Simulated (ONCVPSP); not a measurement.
**Pseudopotential generation, with input and output: Fm**

System: fermium (Fm, Z = 100), core [Xe] 4f14 5d10, reference valence 5f12 6s2 6p6 7s1.75 7p0.25, valence charge 22.
Method: ONCV potential, PBE, scalar-relativistic, made with ONCVPSP 4.0.1.

### The input
```
# ATOM AND REFERENCE CONFIGURATION
# atsym  z   nc   nv     iexc    psfile
  Fm 100.00   13    5        4      upf
#
#   n    l    f
    1    0    2.00
    2    0    2.00
    2    1    6.00
    3    0    2.00
    3    1    6.00
    3    2   10.00
    4    0    2.00
    4    1    6.00
    4    2   10.00
    4    3   14.00
    5    0    2.00
    5    1    6.00
    5    2   10.00
    5    3   12.00
    6    0    2.00
    6    1    6.00
    7    0    1.75
    7    1    0.25
#
# PSEUDOPOTENTIAL AND OPTIMIZATION
# lmax
    3
#
#   l,   rc,      ep,       ncon, nbas, qcut
    0    1.75    0.00    4    7    6.90
    1    2.85    0.00    3    7    4.10
    2    2.75    0.40    4    8    4.00
    3    1.05    0.00    4    7   11.40
#
# LOCAL POTENTIAL
# lloc, lpopt,  rc(5),   dvloc0
    4    3    0.70    0.00
#
# VANDERBILT-KLEINMAN-BYLANDER PROJECTORs
# l, nproj, debl
    0    2    2.90
    1    2    4.00
    2    3    1.30
    3    2    3.70
#
# MODEL CORE CHARGE
# icmod, fcfact, rcfact
    0    0.00    0.00
#
# LOG DERIVATIVE ANALYSIS
# epsh1, epsh2, depsh
   -4.00    5.00    0.02
#
# OUTPUT GRID
# rlmax, drl
    6.00    0.01
#
# TEST CONFIGURATIONS
# ncnf
    4
# nvcnf
#   n    l    f
    5
    5    3   12.00
    6    0    2.00
    6    1    6.00
    7    0    2.00
    7    1    0.00
#
    5
    5    3   12.00
    6    0    2.00
    6    1    6.00
    7    0    1.00
    7    1    0.00
#
    5
    5    3   12.00
    6    0    2.00
    6    1    6.00
    7    0    0.00
    7    1    0.00
#
    6
    5    3   11.00
    6    0    2.00
    6    1    6.00
    7    0    2.00
    7    1    0.00
    6    2    1.00
#
```

Run as:
```bash
oncvpsp.x < Fm.dat > Fm.out
```

### Log (extracts)
```
ONCVPSP  (Optimized Norm-Conservinng Vanderbilt PSeudopotential)
scalar-relativistic version 4.0.1

#   n    l    f        energy (Ha)
    1    0    2.00    -5.2549487E+03
    2    0    2.00    -1.0153567E+03
    2    1    6.00    -8.1378220E+02
    3    0    2.00    -2.6294525E+02
    3    1    6.00    -2.0812515E+02
    3    2   10.00    -1.6707883E+02
    4    0    2.00    -7.0101035E+01
    4    1    6.00    -5.2287679E+01
    4    2   10.00    -3.6648119E+01
    4    3   14.00    -2.0831206E+01
    5    0    2.00    -1.6087283E+01
    5    1    6.00    -1.0385721E+01
    5    2   10.00    -5.0347919E+00
    5    3   12.00    -2.0164820E-01
    6    0    2.00    -2.2267977E+00
    6    1    6.00    -9.3427309E-01
    7    0    1.75    -1.6065537E-01
    7    1    0.25    -3.9342039E-02

Reference configufation results
  iterations    42
  all-electron total energy (Ha)   -3.47336186D+04

Begin loop to  construct optimized pseudo wave functions
and semi-local pseudopoentials for all angular momenta

Calculating optimized projector #   1

 for l=   0

    Fraction of norm inside rc  0.888870
    Optimizing pswf for qcut=   6.89 a_B^-1,  ecut=  23.76 Ha
    Residual kinetic energy error=  9.78D-06 Ha
 ERROR pspot:  first pseudo wave function has node,          program will stop
 ERROR pspot: try changing psp parameters for this l
```

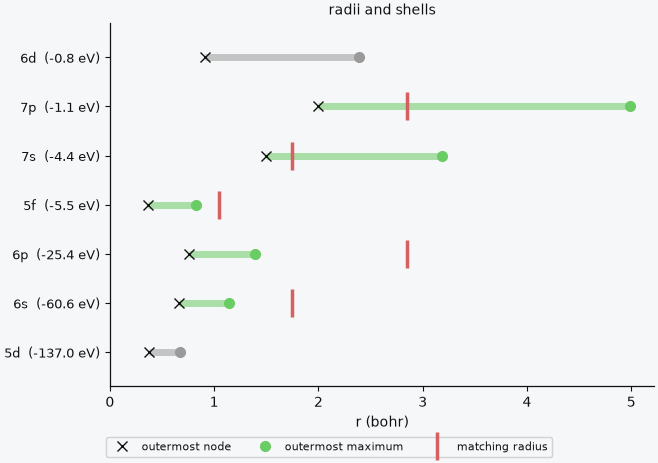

Figure 1. Outer shells of the all-electron reference atom: each bar runs from the outermost node (or the nucleus) to the outermost maximum of u(r); the tick is the radius chosen for the pseudo-wave. Shells without a tick have no pseudo-wave of their own. Levels, nodes and maxima are from ld1.x, scalar-relativistic.

- Radii against the shells: 6s: 1.75 bohr, outside the maximum; 6p: 2.85 bohr, outside the maximum; 5f: 1.05 bohr, outside the maximum; 7s: 1.75 bohr, between node and maximum; 7p: 2.85 bohr, between node and maximum.

### What the run reported

- outcome: ended with an error
- hardware: 1 CPU thread, shared host

### Diagnosis

The generator stopped with the message “ERROR pspot: first pseudo wave function has node, program will stop”. In words: the optimised pseudo-wave of the first projector has a node, so the radial equation cannot be inverted for a potential. It was at work on the s channel when it stopped.

Cost: the ONCVPSP run behind this lasted 0.43 s of wall time on one thread (processor not recorded).
